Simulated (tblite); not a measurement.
**Geometry relaxation of Si3H6F2 (part 1 of 2)**

Si3H6F2, computed with GFN2-xTB geometry optimisation, gas phase (tblite 0.8.0).

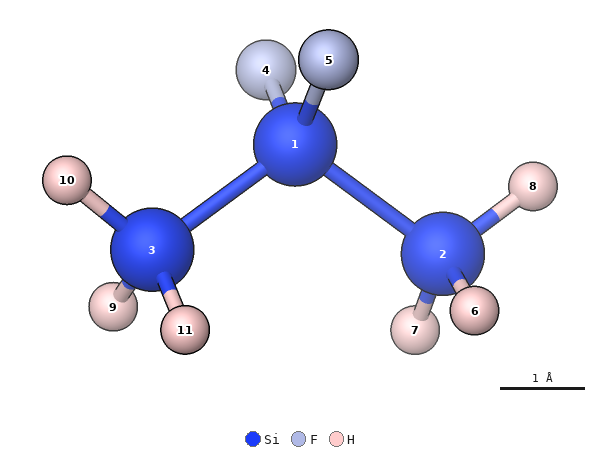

*The input geometry (ball-and-stick view, seen at a tilt; atoms are numbered from 1 in the order of the input).*

**The input**
```
{"job": {"kind": "relax", "xc": "GFN2-xTB", "basis": "xTB"}, "charge": 0, "multiplicity": 1}
Si     1.436217    -0.312675     1.053747
Si     1.402924     0.608585    -1.000063
Si     0.134542    -2.089453     1.066931
F      0.889402     0.816081     2.164094
F      3.023900    -0.751458     1.400796
H      1.963756    -0.288126    -1.934519
H      0.076957     0.910554    -1.350346
H      2.151339     1.830415    -0.979296
H     -1.220423    -1.689698     0.998622
H      0.371266    -2.813130     2.269222
H      0.419006    -2.909604    -0.064032
```

The first line tells a small driver script what to run in tblite; the rest is the geometry in Å.

Hardware: 1 CPU thread, shared host.

Run as:
```bash
OMP_NUM_THREADS=1 python <driver script> task.json out
```

**The program's output**
```
step      E/eV     max force
  0    -484.32373    2.224
  1    -484.51592    0.955
  2    -484.61336    0.744
  3    -484.64824    0.794
  4    -484.73684    0.550
  5    -484.77593    0.532
  6    -484.81568    0.459
  7    -484.84468    0.369
  8    -484.86122    0.463
  9    -484.87292    0.342
 10    -484.88427    0.221
 11    -484.88963    0.223
 12    -484.89555    0.263
 13    -484.90257    0.322
 14    -484.90778    0.249
 15    -484.91005    0.103
 16    -484.91081    0.079
 17    -484.91149    0.108
 18    -484.91287    0.150
 19    -484.91523    0.217
 20    -484.91864    0.217
 21    -484.92176    0.132
 22    -484.92362    0.099
 23    -484.92466    0.078
 24    -484.92564    0.093
 25    -484.92708    0.124
 26    -484.92942    0.153
 27    -484.93324    0.252
 28    -484.93866    0.334
 29    -484.94378    0.290
 30    -484.94696    0.140
 31    -484.94842    0.095
 32    -484.94914    0.088
 33    -484.95035    0.132
 34    -484.95171    0.132
 35    -484.95303    0.094
 36    -484.95363    0.041
 37    -484.95379    0.015
 38    -484.95382    0.012
 39    -484.95383    0.011
 40    -484.95385    0.010
 41    -484.95386    0.011
 42    -484.95387    0.012
 43    -484.95389    0.008
```

**Trajectory as extended XYZ (Å, eV, eV/Å), 44 frames, from step=0 to step=43**
```
11
Properties=species:S:1:pos:R:3:forces:R:3 step=0 energy=-484.32373
Si    1.4362   -0.3127    1.0537    1.4750   1.3320   0.9990
Si    1.4029    0.6086   -1.0001    0.7960   0.6290   0.6580
Si    0.1345   -2.0895    1.0669   -0.1110  -0.7970   0.5340
F     0.8894    0.8161    2.1641    0.7430  -0.9120  -0.6740
F     3.0239   -0.7515    1.4008   -1.3450   0.5670   0.0280
H     1.9638   -0.2881   -1.9345    0.4180  -0.6930  -0.8570
H     0.0770    0.9106   -1.3503   -1.3030   0.2590  -0.4490
H     2.1513    1.8304   -0.9793    0.3490   0.6140  -0.2440
H    -1.2204   -1.6897    0.9986   -1.0970   0.2160  -0.0620
H     0.3713   -2.8131    2.2692   -0.0560  -0.7120   0.7110
H     0.4190   -2.9096   -0.0640    0.1310  -0.5060  -0.6430
11
Properties=species:S:1:pos:R:3:forces:R:3 step=1 energy=-484.51592
Si    1.4573   -0.2937    1.0680    0.4890   0.3570   0.3580
Si    1.4143    0.6176   -0.9907    0.2240   0.3090   0.0930
Si    0.1330   -2.1008    1.0746   -0.0020  -0.1670   0.2650
F     0.9000    0.8031    2.1545    0.6040  -0.4700  -0.2280
F     3.0047   -0.7434    1.4012   -0.6960   0.4490   0.2160
H     1.9697   -0.2980   -1.9468    0.1930  -0.3060  -0.4430
H     0.0583    0.9143   -1.3568   -0.5460   0.0970  -0.2290
H     2.1563    1.8392   -0.9828    0.3880   0.6890  -0.2650
H    -1.2361   -1.6866    0.9977   -0.6580   0.0800  -0.0270
H     0.3705   -2.8233    2.2794   -0.0690  -0.6850   0.6610
H     0.4209   -2.9168   -0.0732    0.0730  -0.3530  -0.4020
11
Properties=species:S:1:pos:R:3:forces:R:3 step=2 energy=-484.61336
Si    1.4747   -0.2802    1.0806   -0.4460  -0.3000  -0.5150
Si    1.4226    0.6278   -0.9863   -0.0020   0.2050  -0.2750
Si    0.1326   -2.1076    1.0833   -0.0550  -0.0570   0.1570
F     0.9187    0.7877    2.1464    0.3730   0.0810   0.3320
F     2.9819   -0.7294    1.4072    0.1980   0.2280   0.4440
H     1.9762   -0.3083   -1.9613    0.0130   0.0310  -0.0920
H     0.0398    0.9176   -1.3643   -0.0120   0.0020  -0.0710
H     2.1680    1.8598   -0.9907    0.2550   0.4820  -0.2770
H    -1.2572   -1.6838    0.9968   -0.1800  -0.0700   0.0160
H     0.3684   -2.8441    2.2995   -0.1330  -0.4810   0.3320
H     0.4232   -2.9279   -0.0860   -0.0110  -0.1230  -0.0500
11
Properties=species:S:1:pos:R:3:forces:R:3 step=3 energy=-484.64824
Si    1.4735   -0.2800    1.0763   -0.4800  -0.3500  -0.5280
Si    1.4259    0.6346   -0.9889   -0.0140   0.2420  -0.3930
Si    0.1314   -2.1115    1.0888   -0.1220  -0.1480   0.1450
F     0.9303    0.7841    2.1491    0.3390   0.1200   0.3570
F     2.9780   -0.7216    1.4161    0.2410   0.2070   0.4360
H     1.9785   -0.3112   -1.9675   -0.0370   0.1340   0.0050
H     0.0333    0.9189   -1.3679    0.1340  -0.0140  -0.0340
H     2.1753    1.8735   -0.9976    0.1610   0.3320  -0.2720
H    -1.2667   -1.6840    0.9968   -0.0150  -0.1230   0.0340
H     0.3656   -2.8580    2.3107   -0.1610  -0.3650   0.1600
H     0.4238   -2.9333   -0.0907   -0.0460  -0.0340   0.0900
11
Properties=species:S:1:pos:R:3:forces:R:3 step=4 energy=-484.73684
Si    1.4602   -0.2865    1.0517   -0.2170  -0.2360  -0.1950
Si    1.4368    0.6639   -1.0082   -0.0100   0.2600  -0.4850
Si    0.1225   -2.1315    1.1102   -0.2410  -0.3370   0.0860
F     0.9750    0.7754    2.1656    0.3050  -0.0220   0.1400
F     2.9704   -0.6918    1.4540   -0.0370   0.2160   0.2590
H     1.9843   -0.3155   -1.9856   -0.1260   0.3620   0.1800
H     0.0178    0.9224   -1.3798    0.4230  -0.0120   0.0180
H     2.2002    1.9207   -1.0257   -0.0850  -0.0620  -0.2510
H    -1.2940   -1.6887    0.9979    0.3410  -0.2500   0.0900
H     0.3521   -2.9078    2.3455   -0.2210  -0.0630  -0.2560
H     0.4236   -2.9491   -0.1004   -0.1310   0.1440   0.4140
11
Properties=species:S:1:pos:R:3:forces:R:3 step=5 energy=-484.77593
Si    1.4501   -0.2933    1.0355   -0.0480  -0.1000  -0.0070
Si    1.4432    0.6851   -1.0267    0.0080   0.1700  -0.2960
Si    0.1134   -2.1488    1.1239   -0.1880  -0.2840   0.0440
F     1.0062    0.7692    2.1765    0.2610  -0.1300  -0.0320
F     2.9641   -0.6707    1.4797   -0.2080   0.1960   0.1220
H     1.9857   -0.3120   -1.9933   -0.1250   0.4110   0.1790
H     0.0156    0.9245   -1.3866    0.4570   0.0220   0.0010
H     2.2130    1.9468   -1.0462   -0.1700  -0.1920  -0.2390
H    -1.3043   -1.6956    1.0001    0.4020  -0.2850   0.1160
H     0.3405   -2.9376    2.3614   -0.2340   0.0360  -0.3730
H     0.4214   -2.9560   -0.0992   -0.1560   0.1560   0.4840
11
Properties=species:S:1:pos:R:3:forces:R:3 step=6 energy=-484.81568
Si    1.4389   -0.3018    1.0190    0.0920   0.0410   0.1300
Si    1.4496    0.7083   -1.0493    0.0480   0.0320   0.0510
Si    0.1016   -2.1700    1.1381   -0.0280  -0.0950   0.0170
F     1.0420    0.7603    2.1863    0.1630  -0.1920  -0.1710
F     2.9537   -0.6462    1.5073   -0.3010   0.1310  -0.0230
H     1.9848   -0.3005   -1.9978   -0.0720   0.3630   0.0850
H     0.0222    0.9271   -1.3935    0.3530   0.0800  -0.0510
H     2.2226    1.9693   -1.0712   -0.1980  -0.2290  -0.2230
H    -1.3070   -1.7081    1.0047    0.3150  -0.2730   0.1280
H     0.3245   -2.9667    2.3702   -0.2220   0.0600  -0.3690
H     0.4160   -2.9602   -0.0886   -0.1490   0.0820   0.4260
11
Properties=species:S:1:pos:R:3:forces:R:3 step=7 energy=-484.84468
Si    1.4322   -0.3077    1.0105    0.1110   0.0960   0.1190
Si    1.4535    0.7219   -1.0623    0.0880  -0.0680   0.3520
Si    0.0941   -2.1838    1.1462    0.1490   0.1270   0.0280
F     1.0657    0.7521    2.1893    0.0530  -0.1500  -0.1760
F     2.9429   -0.6296    1.5232   -0.2340   0.0490  -0.0860
H     1.9821   -0.2846   -1.9974    0.0130   0.2270  -0.0570
H     0.0357    0.9302   -1.3981    0.1470   0.1290  -0.1070
H     2.2233    1.9766   -1.0908   -0.1440  -0.1440  -0.2030
H    -1.3000   -1.7219    1.0103    0.1040  -0.2050   0.1160
H     0.3101   -2.9816    2.3661   -0.1840  -0.0100  -0.2270
H     0.4094   -2.9601   -0.0719   -0.1030  -0.0520   0.2410
11
Properties=species:S:1:pos:R:3:forces:R:3 step=8 energy=-484.86122
Si    1.4304   -0.3097    1.0091    0.0390   0.0660   0.0150
Si    1.4559    0.7253   -1.0615    0.0790  -0.1160   0.4420
Si    0.0938   -2.1866    1.1492    0.2310   0.2600   0.0390
F     1.0753    0.7464    2.1871   -0.0240  -0.0450  -0.0780
F     2.9346   -0.6225    1.5272   -0.0710  -0.0140  -0.0650
H     1.9802   -0.2710   -1.9963    0.0750   0.1070  -0.1480
H     0.0478    0.9339   -1.4014   -0.0050   0.1500  -0.1290
H     2.2187    1.9736   -1.1028   -0.0580  -0.0140  -0.1790
H    -1.2915   -1.7330    1.0155   -0.0830  -0.1280   0.0980
H     0.2999   -2.9854    2.3563   -0.1360  -0.1040  -0.0500
H     0.4038   -2.9595   -0.0572   -0.0470  -0.1620   0.0550
11
Properties=species:S:1:pos:R:3:forces:R:3 step=9 energy=-484.87292
Si    1.4300   -0.3098    1.0086   -0.0120   0.0260  -0.0310
Si    1.4587    0.7252   -1.0531    0.0280  -0.1180   0.3200
Si    0.0977   -2.1836    1.1516    0.1930   0.2550   0.0250
F     1.0805    0.7424    2.1844   -0.0790   0.0550   0.0200
F     2.9284   -0.6187    1.5283    0.0760  -0.0600  -0.0340
H     1.9803   -0.2603   -1.9981    0.0940   0.0610  -0.1520
H     0.0555    0.9389   -1.4057   -0.0390   0.1440  -0.1100
H     2.2145    1.9710   -1.1134    0.0020   0.0690  -0.1470
H    -1.2874   -1.7423    1.0206   -0.1560  -0.0790   0.0870
H     0.2911   -2.9893    2.3488   -0.0970  -0.1490   0.0600
H     0.3994   -2.9620   -0.0468   -0.0100  -0.2020  -0.0380
11
Properties=species:S:1:pos:R:3:forces:R:3 step=10 energy=-484.88427
Si    1.4294   -0.3094    1.0071   -0.0050   0.0010   0.0240
Si    1.4626    0.7242   -1.0395   -0.0320  -0.0480   0.0140
Si    0.1049   -2.1769    1.1556    0.0500   0.1010   0.0010
F     1.0863    0.7387    2.1825   -0.1340   0.1400   0.1000
F     2.9229   -0.6145    1.5303    0.1950  -0.1020  -0.0180
H     1.9826   -0.2475   -2.0037    0.0840   0.0560  -0.0920
H     0.0628    0.9475   -1.4130   -0.0030   0.1180  -0.0590
H     2.2110    1.9714   -1.1291    0.0310   0.0920  -0.0970
H    -1.2870   -1.7542    1.0281   -0.1420  -0.0420   0.0810
H     0.2790   -2.9985    2.3433   -0.0570  -0.1370   0.1050
H     0.3944   -2.9694   -0.0366    0.0140  -0.1800  -0.0570
11
Properties=species:S:1:pos:R:3:forces:R:3 step=11 energy=-484.88963
Si    1.4292   -0.3089    1.0066    0.0440   0.0180   0.1040
Si    1.4647    0.7244   -1.0336   -0.0380   0.0250  -0.1570
Si    0.1085   -2.1734    1.1585   -0.0540  -0.0500  -0.0050
F     1.0888    0.7385    2.1835   -0.1450   0.1410   0.0930
F     2.9225   -0.6128    1.5324    0.1880  -0.1080  -0.0300
H     1.9853   -0.2400   -2.0086    0.0690   0.0660  -0.0440
H     0.0660    0.9540   -1.4181    0.0310   0.0980  -0.0270
H     2.2105    1.9748   -1.1397    0.0160   0.0550  -0.0650
H    -1.2900   -1.7613    1.0333   -0.0820  -0.0350   0.0790
H     0.2713   -3.0072    2.3434   -0.0420  -0.0840   0.0660
H     0.3921   -2.9766   -0.0324    0.0150  -0.1260  -0.0140
11
Properties=species:S:1:pos:R:3:forces:R:3 step=12 energy=-484.89555
Si    1.4301   -0.3079    1.0082    0.0880   0.0440   0.1530
Si    1.4665    0.7263   -1.0313   -0.0180   0.0890  -0.2470
Si    0.1108   -2.1719    1.1620   -0.1370  -0.1920  -0.0020
F     1.0898    0.7406    2.1864   -0.1340   0.1070   0.0550
F     2.9250   -0.6123    1.5346    0.1330  -0.0960  -0.0500
H     1.9897   -0.2309   -2.0151    0.0530   0.0680  -0.0050
H     0.0697    0.9628   -1.4243    0.0480   0.0790  -0.0010
H     2.2108    1.9803   -1.1529   -0.0080   0.0030  -0.0310
H    -1.2952   -1.7695    1.0404   -0.0060  -0.0310   0.0760
H     0.2620   -3.0190    2.3453   -0.0300  -0.0140   0.0040
H     0.3899   -2.9869   -0.0282    0.0090  -0.0560   0.0480
11
Properties=species:S:1:pos:R:3:forces:R:3 step=13 energy=-484.90257
Si    1.4327   -0.3059    1.0129    0.0940   0.0540   0.1340
Si    1.4685    0.7303   -1.0330    0.0200   0.1230  -0.2280
Si    0.1109   -2.1737    1.1665   -0.1710  -0.2730   0.0070
F     1.0885    0.7453    2.1912   -0.0980   0.0460  -0.0030
F     2.9309   -0.6136    1.5366    0.0450  -0.0660  -0.0650
H     1.9963   -0.2181   -2.0235    0.0410   0.0500   0.0180
H     0.0751    0.9756   -1.4322    0.0390   0.0580   0.0160
H     2.2111    1.9875   -1.1702   -0.0250  -0.0400   0.0060
H    -1.3020   -1.7806    1.0510    0.0630  -0.0240   0.0650
H     0.2496   -3.0343    2.3479   -0.0130   0.0550  -0.0530
H     0.3872   -3.0010   -0.0219    0.0040   0.0160   0.1030
11
Properties=species:S:1:pos:R:3:forces:R:3 step=14 energy=-484.90778
Si    1.4359   -0.3037    1.0186    0.0470   0.0310   0.0510
Si    1.4702    0.7351   -1.0379    0.0470   0.0990  -0.1100
Si    0.1085   -2.1791    1.1700   -0.1200  -0.2180   0.0160
F     1.0849    0.7506    2.1953   -0.0540  -0.0110  -0.0490
F     2.9373   -0.6163    1.5367   -0.0290  -0.0320  -0.0660
H     2.0027   -0.2066   -2.0301    0.0390   0.0190   0.0130
H     0.0804    0.9874   -1.4383    0.0060   0.0440   0.0170
H     2.2108    1.9926   -1.1842   -0.0180  -0.0370   0.0270
H    -1.3065   -1.7901    1.0610    0.0760  -0.0110   0.0500
H     0.2393   -3.0458    2.3491    0.0030   0.0730  -0.0540
H     0.3852   -3.0125   -0.0151    0.0030   0.0430   0.1050
11
Properties=species:S:1:pos:R:3:forces:R:3 step=15 energy=-484.91005
Si    1.4377   -0.3026    1.0217   -0.0120  -0.0060  -0.0250
Si    1.4715    0.7385   -1.0419    0.0400   0.0450  -0.0060
Si    0.1055   -2.1847    1.1715   -0.0400  -0.0930   0.0190
F     1.0817    0.7532    2.1965   -0.0290  -0.0330  -0.0610
F     2.9404   -0.6186    1.5353   -0.0510  -0.0150  -0.0560
H     2.0063   -0.2011   -2.0327    0.0420  -0.0020  -0.0020
H     0.0830    0.9935   -1.4406   -0.0160   0.0400   0.0110
H     2.2104    1.9941   -1.1897    0.0060   0.0010   0.0290
H    -1.3070   -1.7945    1.0664    0.0400  -0.0010   0.0390
H     0.2350   -3.0493    2.3487    0.0120   0.0430  -0.0100
H     0.3844   -3.0170   -0.0102    0.0080   0.0210   0.0650
11
Properties=species:S:1:pos:R:3:forces:R:3 step=16 energy=-484.91081
Si    1.4377   -0.3026    1.0219   -0.0440  -0.0290  -0.0590
Si    1.4724    0.7401   -1.0433    0.0210   0.0100   0.0260
Si    0.1039   -2.1879    1.1721    0.0050  -0.0090   0.0180
F     1.0800    0.7534    2.1956   -0.0240  -0.0320  -0.0560
F     2.9404   -0.6197    1.5337   -0.0450  -0.0130  -0.0480
H     2.0079   -0.1997   -2.0331    0.0410  -0.0040  -0.0060
H     0.0836    0.9957   -1.4408   -0.0130   0.0380   0.0090
H     2.2103    1.9944   -1.1903    0.0220   0.0270   0.0260
H    -1.3061   -1.7955    1.0685    0.0080   0.0040   0.0340
H     0.2342   -3.0491    2.3483    0.0160   0.0130   0.0280
H     0.3844   -3.0175   -0.0077    0.0130  -0.0060   0.0280
11
Properties=species:S:1:pos:R:3:forces:R:3 step=17 energy=-484.91149
Si    1.4368   -0.3033    1.0209   -0.0620  -0.0440  -0.0760
Si    1.4735    0.7415   -1.0439   -0.0010  -0.0150   0.0290
Si    0.1028   -2.1905    1.1729    0.0350   0.0540   0.0170
F     1.0783    0.7529    2.1938   -0.0230  -0.0260  -0.0470
F     2.9394   -0.6207    1.5315   -0.0340  -0.0130  -0.0410
H     2.0100   -0.1988   -2.0335    0.0360   0.0040  -0.0020
H     0.0838    0.9981   -1.4407    0.0010   0.0340   0.0090
H     2.2108    1.9951   -1.1901    0.0330   0.0420   0.0240
H    -1.3053   -1.7962    1.0708   -0.0190   0.0070   0.0300
H     0.2341   -3.0486    2.3486    0.0190  -0.0110   0.0590
H     0.3847   -3.0180   -0.0052    0.0160  -0.0310  -0.0020
11
Properties=species:S:1:pos:R:3:forces:R:3 step=18 energy=-484.91287
Si    1.4340   -0.3053    1.0174   -0.0770  -0.0590  -0.0890
Si    1.4758    0.7444   -1.0449   -0.0350  -0.0420   0.0110
Si    0.1011   -2.1949    1.1752    0.0700   0.1320   0.0170
F     1.0745    0.7512    2.1891   -0.0220  -0.0180  -0.0330
F     2.9366   -0.6231    1.5263   -0.0190  -0.0140  -0.0300
H     2.0151   -0.1965   -2.0346    0.0200   0.0230   0.0120
H     0.0842    1.0040   -1.4406    0.0350   0.0240   0.0110
H     2.2125    1.9977   -1.1896    0.0410   0.0530   0.0250
H    -1.3043   -1.7975    1.0762   -0.0550   0.0100   0.0220
H     0.2339   -3.0483    2.3507    0.0250  -0.0430   0.1000
H     0.3856   -3.0201   -0.0001    0.0170  -0.0660  -0.0450
11
Properties=species:S:1:pos:R:3:forces:R:3 step=19 energy=-484.91523
Si    1.4279   -0.3096    1.0099   -0.0770  -0.0600  -0.0910
Si    1.4797    0.7496   -1.0469   -0.0690  -0.0580  -0.0270
Si    0.0990   -2.2014    1.1801    0.0950   0.1950   0.0170
F     1.0670    0.7477    2.1798   -0.0190  -0.0100  -0.0160
F     2.9310   -0.6277    1.5160   -0.0030  -0.0140  -0.0160
H     2.0252   -0.1914   -2.0367   -0.0070   0.0540   0.0330
H     0.0858    1.0160   -1.4404    0.0830   0.0070   0.0090
H     2.2163    2.0036   -1.1888    0.0420   0.0460   0.0310
H    -1.3038   -1.8003    1.0871   -0.0910   0.0080   0.0100
H     0.2336   -3.0492    2.3565    0.0340  -0.0690   0.1370
H     0.3873   -3.0257    0.0085    0.0130  -0.1000  -0.0860
11
Properties=species:S:1:pos:R:3:forces:R:3 step=20 energy=-484.91864
Si    1.4176   -0.3169    0.9969   -0.0480  -0.0340  -0.0780
Si    1.4852    0.7576   -1.0506   -0.0850  -0.0480  -0.0690
Si    0.0969   -2.2093    1.1885    0.0910   0.1960   0.0150
F     1.0546    0.7419    2.1646   -0.0120  -0.0040   0.0000
F     2.9218   -0.6353    1.4993    0.0080  -0.0110  -0.0010
H     2.0414   -0.1819   -2.0399   -0.0430   0.0880   0.0500
H     0.0897    1.0356   -1.4403    0.1270  -0.0150  -0.0020
H     2.2229    2.0138   -1.1876    0.0310   0.0130   0.0440
H    -1.3049   -1.8051    1.1050   -0.1070  -0.0010  -0.0050
H     0.2333   -3.0521    2.3679    0.0440  -0.0690   0.1440
H     0.3902   -3.0369    0.0214   -0.0040  -0.1150  -0.0990
11
Properties=species:S:1:pos:R:3:forces:R:3 step=21 energy=-484.92176
Si    1.4070   -0.3242    0.9828    0.0010   0.0140  -0.0500
Si    1.4899    0.7655   -1.0555   -0.0620  -0.0130  -0.0780
Si    0.0960   -2.2150    1.1975    0.0480   0.1060   0.0130
F     1.0419    0.7358    2.1491   -0.0030  -0.0030   0.0060
F     2.9124   -0.6432    1.4822    0.0080  -0.0050   0.0090
H     2.0574   -0.1704   -2.0427   -0.0660   0.0970   0.0440
H     0.0959    1.0557   -1.4408    0.1270  -0.0280  -0.0240
H     2.2300    2.0242   -1.1860    0.0130  -0.0290   0.0580
H    -1.3078   -1.8103    1.1235   -0.0830  -0.0170  -0.0180
H     0.2333   -3.0563    2.3817    0.0490  -0.0310   0.1020
H     0.3928   -3.0503    0.0333   -0.0310  -0.0920  -0.0620
11
Properties=species:S:1:pos:R:3:forces:R:3 step=22 energy=-484.92362
Si    1.4010   -0.3279    0.9736    0.0370   0.0490  -0.0230
Si    1.4919    0.7701   -1.0593   -0.0170   0.0210  -0.0440
Si    0.0963   -2.2169    1.2032   -0.0030  -0.0010   0.0080
F     1.0345    0.7321    2.1400    0.0030  -0.0050   0.0040
F     2.9069   -0.6479    1.4723    0.0020   0.0010   0.0100
H     2.0656   -0.1616   -2.0438   -0.0630   0.0750   0.0130
H     0.1018    1.0673   -1.4418    0.0780  -0.0250  -0.0490
H     2.2342    2.0296   -1.1842    0.0050  -0.0480   0.0660
H    -1.3110   -1.8141    1.1341   -0.0400  -0.0310  -0.0220
H     0.2340   -3.0593    2.3913    0.0500   0.0160   0.0460
H     0.3936   -3.0600    0.0397   -0.0520  -0.0510  -0.0080
```

Cost: the GFN2-xTB geometry optimisation behind this (11 atoms in its input) took 0.9 s on one thread of Arm Neoverse V1. The machine was shared with other jobs, which can slow a run.
